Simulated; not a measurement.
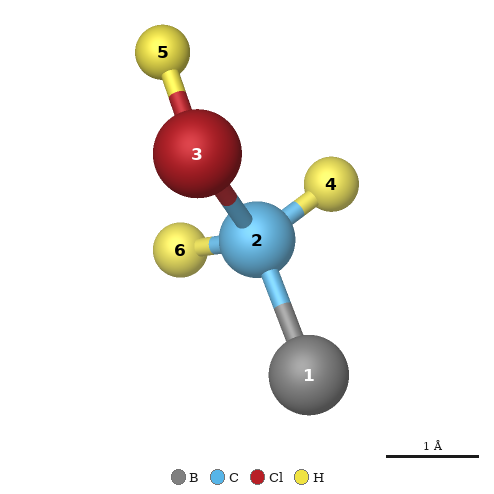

The atoms are numbered. State: charge +1, singlet. The computed structure is the end point of a PBE0-D4/def2-TZVP optimisation. No frequency run is at hand to confirm it as a minimum.

What is the geometry at Cl3?

Answer. Cl3 has 2 neighbours (C2 at 1.83, H5 at 1.30 Å); the arrangement is bent.

Describe the coordination of atom 2.

Answer. C2 has 4 neighbours (B1 at 1.65, Cl3 at 1.83, H4 at 1.10, H6 at 1.10 Å); the arrangement is tetrahedral.

Timing: the PBE0-D4/def2-TZVP run behind this (6 atoms in its input) needed 14 s of wall time on 2 threads of Arm Neoverse V1. The host was shared, so the time is rough. The program was a development build.
